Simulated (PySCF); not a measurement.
## C3H4O3: geometry relaxation

The run: geometry relaxation of C3H4O3, SMILES O=C1OCCO1. Method and program: PBE0-D3(BJ)/def2-SVP geometry optimisation, gas phase (PySCF 2.14.0).

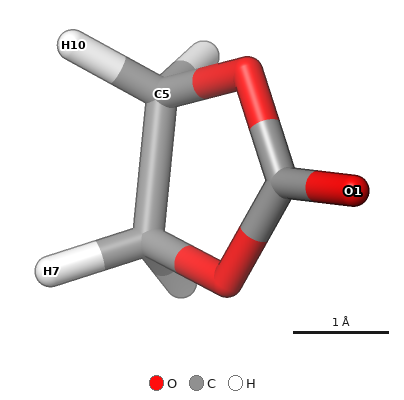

The structure as given in the input (stick view, seen at a tilt; atoms are numbered from 1 in the order of the input). Bond lengths as drawn: C–C 1.54 Å, C–H 1.09 Å and C–O 1.18 to 1.41 Å.

Input
```
{"job": {"xc": "PBE0", "basis": "def2-SVP", "d3": "d3bj", "grid": 1, "kind": "geom"}, "charge": 0, "multiplicity": 1}
O      2.684453    -0.119979     0.028610
C      1.501822    -0.066884     0.013170
O      0.690185    -1.137486     0.069666
C     -0.665834    -0.739490     0.034459
C     -0.595590     0.798650    -0.059059
O      0.791337     1.072459    -0.061812
H     -1.158289    -1.087007     0.946350
H     -1.144533    -1.196801    -0.835349
H     -1.034512     1.188351    -0.981385
H     -1.051274     1.297496     0.800294
```

The first line tells a small driver script what to run in PySCF; the rest is the geometry in Å.

Run on 1 CPU thread, shared host.

Command:
```bash
OMP_NUM_THREADS=1 python <driver script> task.json out
```

Log
```
step   0  E = -341.78356159  max force = 0.006124
step   1  E = -341.78390669  max force = 0.002801
step   2  E = -341.78405885  max force = 0.001336
step   3  E = -341.78408284  max force = 0.000971
step   4  E = -341.78410738  max force = 0.000738
step   5  E = -341.78414252  max force = 0.001012
step   6  E = -341.78423502  max force = 0.005120
step   7  E = -341.78436607  max force = 0.002299
step   8  E = -341.78443985  max force = 0.001845
step   9  E = -341.78447376  max force = 0.000557
step  10  E = -341.78449670  max force = 0.000835
step  11  E = -341.78449832  max force = 0.000434
optimisation converged
```

Trajectory as extended XYZ (Å, eV, eV/Å), 12 frames, from step=0 to step=11
```
10
Properties=species:S:1:pos:R:3:forces:R:3 step=0 energy=-9300.40443
O     2.6845   -0.1200    0.0286    0.2131  -0.0100  -0.0002
C     1.5018   -0.0669    0.0132    0.3149  -0.0095   0.0134
O     0.6902   -1.1375    0.0697   -0.2131   0.1260  -0.0112
C    -0.6658   -0.7395    0.0345    0.2730   0.2202  -0.0073
C    -0.5956    0.7986   -0.0591    0.2561  -0.2504   0.0179
O     0.7913    1.0725   -0.0618   -0.2125  -0.1043  -0.0108
H    -1.1583   -1.0870    0.9464   -0.1669  -0.0790   0.1631
H    -1.1445   -1.1968   -0.8354   -0.1630  -0.0956  -0.1527
H    -1.0345    1.1884   -0.9814   -0.1461   0.0922  -0.1622
H    -1.0513    1.2975    0.8003   -0.1555   0.1106   0.1499
10
Properties=species:S:1:pos:R:3:forces:R:3 step=1 energy=-9300.41382
O     2.6969   -0.1503    0.0245    0.0134  -0.0031   0.0014
C     1.5146   -0.0842    0.0106   -0.1440   0.0054  -0.0032
O     0.6767   -1.1323    0.1552    0.0806  -0.0022   0.0075
C    -0.6716   -0.7266    0.0707   -0.0397  -0.0316  -0.0342
C    -0.5837    0.7994   -0.0925   -0.0439   0.0335   0.0320
O     0.8031    1.0505   -0.1528    0.0674  -0.0124  -0.0090
H    -1.2005   -1.0339    0.9859    0.0082   0.0223  -0.0180
H    -1.1478   -1.2212   -0.7908    0.0235   0.0098   0.0234
H    -1.0585    1.1630   -1.0165    0.0071  -0.0164   0.0210
H    -1.0170    1.3447    0.7612    0.0274  -0.0053  -0.0208
10
Properties=species:S:1:pos:R:3:forces:R:3 step=2 energy=-9300.41796
O     2.6936   -0.1817    0.0166   -0.0511  -0.0108  -0.0001
C     1.5113   -0.1029    0.0053   -0.0615   0.0058  -0.0099
O     0.6621   -1.1110    0.2935    0.0663  -0.0268   0.0376
C    -0.6796   -0.7120    0.1169   -0.0647  -0.0095  -0.0573
C    -0.5736    0.7999   -0.1345   -0.0687   0.0118   0.0485
O     0.8118    1.0094   -0.2988    0.0369   0.0335  -0.0112
H    -1.2562   -0.9640    1.0198    0.0234   0.0273  -0.0285
H    -1.1158   -1.2557   -0.7377    0.0495   0.0142   0.0215
H    -1.1016    1.1284   -1.0423    0.0177  -0.0271   0.0247
H    -0.9390    1.3987    0.7167    0.0522  -0.0184  -0.0253
10
Properties=species:S:1:pos:R:3:forces:R:3 step=3 energy=-9300.41861
O     2.6889   -0.1846    0.0158    0.0333   0.0486  -0.0157
C     1.5074   -0.1005    0.0052    0.0307  -0.0499   0.0099
O     0.6630   -1.1103    0.2981   -0.0234   0.0413   0.0157
C    -0.6784   -0.7124    0.1149   -0.0433   0.0005  -0.0074
C    -0.5746    0.7999   -0.1327   -0.0446  -0.0068   0.0083
O     0.8100    1.0125   -0.2998    0.0371  -0.0332  -0.0060
H    -1.2568   -0.9630    1.0154   -0.0114   0.0015  -0.0056
H    -1.1075   -1.2573   -0.7408    0.0161   0.0067  -0.0115
H    -1.1032    1.1267   -1.0394   -0.0098  -0.0022   0.0033
H    -0.9359    1.3981    0.7188    0.0152  -0.0065   0.0090
10
Properties=species:S:1:pos:R:3:forces:R:3 step=4 energy=-9300.41928
O     2.6891   -0.1783    0.0128    0.0379  -0.0302   0.0081
C     1.5072   -0.1011    0.0065    0.0038   0.0246  -0.0069
O     0.6621   -1.1084    0.3053    0.0133   0.0083   0.0225
C    -0.6795   -0.7129    0.1128    0.0135   0.0179   0.0313
C    -0.5757    0.7986   -0.1307    0.0148  -0.0076  -0.0317
O     0.8093    1.0104   -0.3011   -0.0176  -0.0089  -0.0231
H    -1.2626   -0.9624    1.0095   -0.0260  -0.0265   0.0089
H    -1.0999   -1.2579   -0.7459   -0.0034  -0.0051  -0.0334
H    -1.1055    1.1249   -1.0360   -0.0248   0.0222  -0.0088
H    -0.9317    1.3961    0.7222   -0.0116   0.0053   0.0330
10
Properties=species:S:1:pos:R:3:forces:R:3 step=5 energy=-9300.42024
O     2.6900   -0.1761    0.0119    0.0065  -0.0254   0.0109
C     1.5078   -0.0993    0.0078   -0.0058   0.0304  -0.0080
O     0.6630   -1.1038    0.3163   -0.0093  -0.0111   0.0254
C    -0.6792   -0.7135    0.1112    0.0475   0.0163   0.0410
C    -0.5777    0.7981   -0.1295    0.0520  -0.0133  -0.0375
O     0.8077    1.0093   -0.3064   -0.0343   0.0077  -0.0311
H    -1.2699   -0.9661    1.0022   -0.0216  -0.0297  -0.0014
H    -1.0882   -1.2582   -0.7533   -0.0056  -0.0089  -0.0289
H    -1.1119    1.1254   -1.0319   -0.0188   0.0262   0.0014
H    -0.9287    1.3932    0.7272   -0.0106   0.0080   0.0282
10
Properties=species:S:1:pos:R:3:forces:R:3 step=6 energy=-9300.42275
O     2.6874   -0.1430    0.0121   -0.2356  -0.0313   0.0479
C     1.5025   -0.0754    0.0258   -0.0157   0.1373   0.0064
O     0.6633   -1.0392    0.4570   -0.0997  -0.2000  -0.0473
C    -0.6717   -0.7220    0.0894    0.2582   0.0968   0.1901
C    -0.5989    0.7888   -0.1158    0.2633  -0.0818  -0.1570
O     0.7825    0.9911   -0.3855   -0.1619   0.0724  -0.0578
H    -1.3510   -1.0243    0.8986    0.0155  -0.0299  -0.0586
H    -0.9304   -1.2608   -0.8364   -0.0303  -0.0194   0.0094
H    -1.1905    1.1363   -0.9748    0.0209   0.0506   0.0702
H    -0.8804    1.3573    0.7851   -0.0147   0.0052  -0.0033
10
Properties=species:S:1:pos:R:3:forces:R:3 step=7 energy=-9300.42632
O     2.6885   -0.1565    0.0184   -0.0841   0.0025   0.0204
C     1.5050   -0.0848    0.0180    0.0085   0.0237  -0.0112
O     0.6658   -1.0739    0.3879   -0.0756  -0.0295   0.0120
C    -0.6744   -0.7180    0.1008    0.1144  -0.0044   0.0252
C    -0.5877    0.7928   -0.1243    0.1182  -0.0115  -0.0129
O     0.7943    1.0004   -0.3536   -0.0758   0.0202  -0.0378
H    -1.3133   -0.9992    0.9496   -0.0007  -0.0059  -0.0374
H    -1.0083   -1.2589   -0.7994   -0.0080  -0.0190   0.0090
H    -1.1562    1.1344   -1.0009    0.0031   0.0150   0.0386
H    -0.9008    1.3727    0.7589    0.0001   0.0090  -0.0060
10
Properties=species:S:1:pos:R:3:forces:R:3 step=8 energy=-9300.42833
O     2.6859   -0.1475    0.0271   -0.0705   0.0042   0.0116
C     1.5024   -0.0797    0.0215    0.0107   0.0214   0.0079
O     0.6652   -1.0635    0.4108   -0.0648  -0.0280  -0.0042
C    -0.6718   -0.7198    0.0962    0.0925  -0.0044   0.0254
C    -0.5899    0.7904   -0.1231    0.0949  -0.0108  -0.0152
O     0.7886    0.9954   -0.3741   -0.0582   0.0167  -0.0327
H    -1.3265   -1.0098    0.9293   -0.0022  -0.0022  -0.0269
H    -0.9816   -1.2600   -0.8135   -0.0059  -0.0154   0.0100
H    -1.1723    1.1380   -0.9876    0.0020   0.0129   0.0292
H    -0.8872    1.3655    0.7689    0.0017   0.0055  -0.0051
10
Properties=species:S:1:pos:R:3:forces:R:3 step=9 energy=-9300.42925
O     2.6788   -0.1267    0.0512   -0.0122   0.0049   0.0189
C     1.4957   -0.0684    0.0317    0.0032  -0.0126  -0.0237
O     0.6612   -1.0430    0.4542    0.0127  -0.0144  -0.0194
C    -0.6665   -0.7236    0.0861   -0.0033   0.0097   0.0286
C    -0.5923    0.7848   -0.1227   -0.0123  -0.0074  -0.0285
O     0.7764    0.9815   -0.4207    0.0094   0.0158   0.0142
H    -1.3519   -1.0300    0.8871   -0.0023   0.0061   0.0053
H    -0.9297   -1.2631   -0.8394    0.0015   0.0007   0.0052
H    -1.2048    1.1466   -0.9590    0.0026   0.0043  -0.0019
H    -0.8539    1.3508    0.7870    0.0006  -0.0069   0.0012
10
Properties=species:S:1:pos:R:3:forces:R:3 step=10 energy=-9300.42987
O     2.6811   -0.1334    0.0505    0.0006  -0.0042  -0.0135
C     1.4982   -0.0740    0.0261    0.0017   0.0117   0.0429
O     0.6626   -1.0545    0.4308   -0.0018  -0.0036  -0.0112
C    -0.6687   -0.7221    0.0902    0.0010  -0.0035  -0.0052
C    -0.5896    0.7869   -0.1251   -0.0011   0.0014   0.0013
O     0.7822    0.9867   -0.4043    0.0002  -0.0033  -0.0174
H    -1.3400   -1.0187    0.9069   -0.0015   0.0034   0.0015
H    -0.9571   -1.2635   -0.8262    0.0000  -0.0006   0.0018
H    -1.1910    1.1446   -0.9713   -0.0010  -0.0001  -0.0003
H    -0.8650    1.3570    0.7778    0.0021  -0.0013   0.0000
10
Properties=species:S:1:pos:R:3:forces:R:3 step=11 energy=-9300.42992
O     2.6810   -0.1341    0.0509    0.0014   0.0055   0.0121
C     1.4981   -0.0733    0.0292    0.0003  -0.0144  -0.0223
O     0.6622   -1.0545    0.4318   -0.0005   0.0053   0.0063
C    -0.6689   -0.7220    0.0900   -0.0004  -0.0014  -0.0022
C    -0.5893    0.7868   -0.1259   -0.0026   0.0014   0.0032
O     0.7824    0.9859   -0.4055    0.0010   0.0028   0.0009
H    -1.3409   -1.0180    0.9064   -0.0018   0.0029   0.0009
H    -0.9567   -1.2638   -0.8264    0.0015  -0.0013   0.0015
H    -1.1910    1.1445   -0.9719    0.0010   0.0002  -0.0007
H    -0.8642    1.3572    0.7769    0.0001  -0.0010   0.0001
```

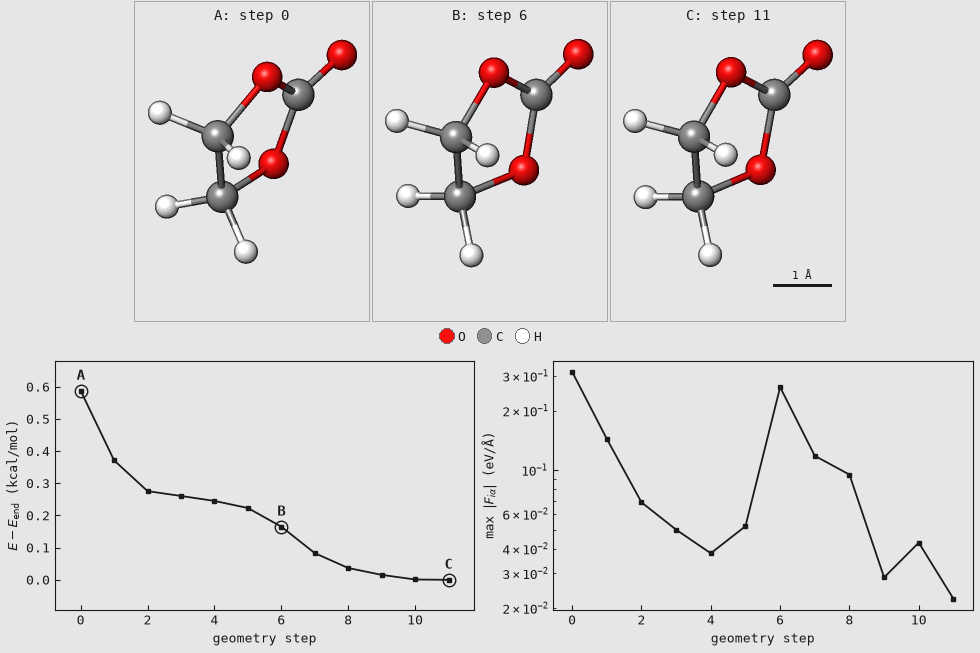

Frames of the relaxation (ball-and-stick view, seen at a tilt) above the curves, on which the letters mark them (steps are counted from 0).

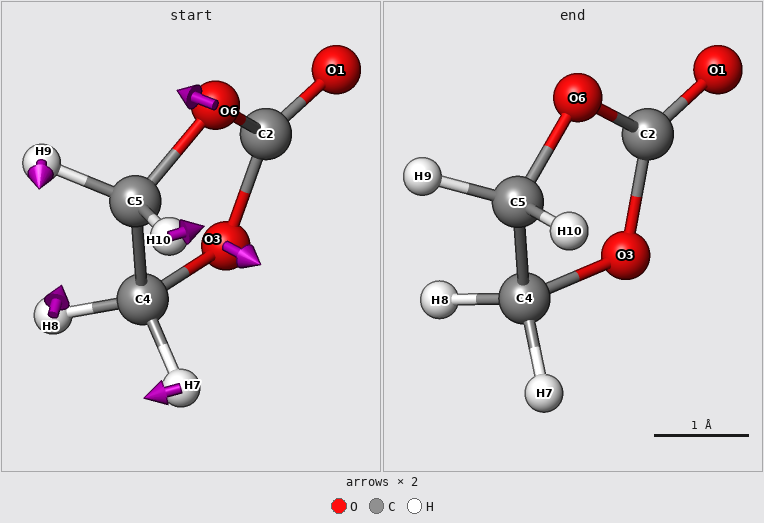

Before (left) and after (right) the relaxation, at one scale (ball-and-stick view, seen at a tilt). The pink arrows give the displacements, magnified 2 times. The largest moves after the best rigid fit, 0.27 Å, are those of O3 and O6. By element the largest moves are O 0.27 Å, H 0.21 Å, C 0.01 Å. Among the contacts that change: C4–C5 1.543 → 1.526 Å, C2–O3 1.345 → 1.350 Å, C4–H7 1.093 → 1.098 Å. Over 11 geometry steps the energy falls by 0.59 kcal/mol. The largest force component goes from 0.31 to 0.022 eV/Å. (Atoms are counted from 1 in the order of the input.)

Results in brief

| quantity | value |
| --- | --- |
| outcome | converged |
| total energy | −341.784498 hartree |
| dipole moment | 5.29 D |
| point group | C2 |
| wall time | 45 s |
| peak memory | 0.43 GiB |

Hardware: one thread of Arm Neoverse V1. The machine was shared with other jobs.
